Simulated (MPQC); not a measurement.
**SnH3F (SMILES [F][SnH3]): HF/3-21G**

Aim: the energy change on altering one bond length of SnH3F at HF/3-21G, from 2 runs. 

Program for the calculation: MPQC 2.3.1.

2 further runs of the same task are left out: 1 that didn't finish, 1 set aside as unsound or not needed.

**1. The system as given**

SnH3F: 5 atoms, total charge 0, spin state singlet. SMILES: `[F][SnH3]`. The shape is that of a PBE0-D4/def2-TZVP optimisation.

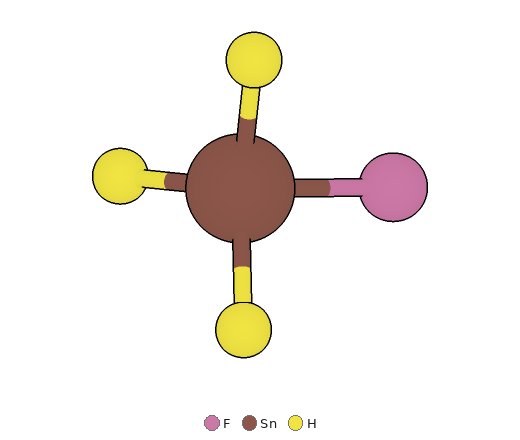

The structure, seen from a chosen angle (fluorine pink, tin brown, hydrogen yellow).

**2. Energy and forces at HF/3-21G**

The input, job.in:

```
% emacs should use -*- KeyVal -*- mode
molecule<Molecule>: (
  symmetry = auto
  unit = angstrom
  { atoms geometry } = {
    F  [ -1.285000       0.718300       1.005000 ]
    Sn [ 0.100400      -0.065900      -0.079000 ]
    H  [ -0.528400      -0.054800      -1.659100 ]
    H  [ 0.318900      -1.626500       0.560600 ]
    H  [ 1.444100       0.955200       0.131000 ]
  }
)
basis<GaussianBasisSet>: (
  name = "3-21G"
  molecule = $:molecule
  basisdir = "."
  puream = no
)
mpqc: (
  checkpoint = no
  savestate = no
  restart = no
  do_energy = yes
  do_gradient = yes
  optimize = no
  mole<CLHF>: (
    molecule = $:molecule
    basis = $:basis
    total_charge = 0
    memory = 1000000000
    print_evals = yes
    maxiter = 80
  )
)
```

The basis set 3-21G is read from a file made from the Basis Set Exchange's data (not shown).

Launch:

```console
$ mpqc -o job.out job.in
```

Standard output, shortened:

```text
MPQC: Massively Parallel Quantum Chemistry
[...]
  CLSCF::init: total charge = 0
[...]
  nbasis = 48
[...]
  iter     1 energy = -6083.9997599335 delta = 4.99541e-01
[...]
  LUMO is    32   A =   0.104599
  total scf energy = -6097.3239560092
[...]
Value of the MolecularEnergy: -6097.3239560092
  Gradient of the MolecularEnergy:
      1   -0.0093370977
      2    0.0052847879
      3    0.0073019387
      4    0.0211892112
      5   -0.0119912689
      6   -0.0165791434
      7    0.0005798018
      8    0.0013341524
      9    0.0095387672
     10   -0.0035050979
     11    0.0089043500
     12   -0.0011655627
[...]
      symmetry = c1
[...]
```

It took 2.2 s on 1 thread of AMD EPYC 7B13 (Zen 3), shared host; peak memory 0.098 GiB.

**3. The distorted shape, same level**

The input, input.in:

```
% emacs should use -*- KeyVal -*- mode
molecule<Molecule>: (
    symmetry = c1
    unit = angstrom
    { atoms geometry } = {
        F  [ -1.146480       0.639891       0.896615 ]
        Sn [ 0.100400      -0.065900      -0.079000 ]
        H  [ -0.528400      -0.054800      -1.659100 ]
        H  [ 0.318900      -1.626500       0.560600 ]
        H  [ 1.444100       0.955200       0.131000 ]
    }
)
basis<GaussianBasisSet>: (
    name = "3-21G"
    molecule = $:molecule
    basisdir = "."
    puream = no
)
mpqc: (
    checkpoint = no
    savestate = no
    restart = no
    do_energy = yes
    do_gradient = yes
    optimize = no
    mole<UHF>: (
        molecule = $:molecule
        basis = $:basis
        total_charge = 0
        multiplicity = 1
        memory = 1000000000
        print_evals = yes
        maxiter = 80
    )
)
```

The basis set 3-21G is read from a file made from the Basis Set Exchange's data (not shown).

Launch:

```console
$ mpqc -o input.out input.in
```

Standard output, shortened:

```text
MPQC: Massively Parallel Quantum Chemistry
[...]
  USCF::init: total charge = 0
[...]
  iter     1 energy = -6083.0758523555 delta = 4.97610e-01
[...]
  <S^2>      = -0.000000
  total scf energy = -6097.3018284985
[...]
Value of the MolecularEnergy: -6097.3018284985
  Gradient of the MolecularEnergy:
      1    0.1167793092
      2   -0.0661029708
      3   -0.0913780860
      4   -0.1002389928
      5    0.0567427126
      6    0.0784321390
      7   -0.0001621968
      8    0.0020553165
      9    0.0119290927
     10   -0.0049869172
     11    0.0109978006
     12   -0.0007139270
[...]
      symmetry = c1
[...]
      nbasis = 48
[...]
    nalpha = 31
    nbeta = 31
[...]
```

Wall time 2.8 s (1 thread of AMD EPYC 7B13 (Zen 3), shared host); peak memory 0.11 GiB.

**4. Outcome**

At HF/3-21G:

| quantity | value |
| --- | --- |
| first shape: total energy | -6097.32396 Eh |
| first shape: HOMO energy | -12.51 eV |
| first shape: LUMO energy | 2.85 eV |
| first shape: HOMO–LUMO gap | 15.35 eV |
| first shape: largest force on an atom | 1.515 eV/Å |
| distorted shape: total energy | -6097.30183 Eh |
| distorted shape: largest force on an atom | 8.348 eV/Å |
| energy change with the F1–Sn2 bond shortened from 1.926 to 1.733 Å | 0.602 eV |

With the F1–Sn2 bond shortened from 1.926 to 1.733 Å the energy rises by 0.60 eV (58.1 kJ/mol). The first shape isn't relaxed at this level, so the change isn't measured from a minimum. The largest force (first shape) is 1.51 eV/Å: the shape isn't a stationary point for this species at this level. Relativity is left out (first shape) although the molecule holds a heavy atom. Relativity is left out (distorted shape) although the molecule holds a heavy atom.
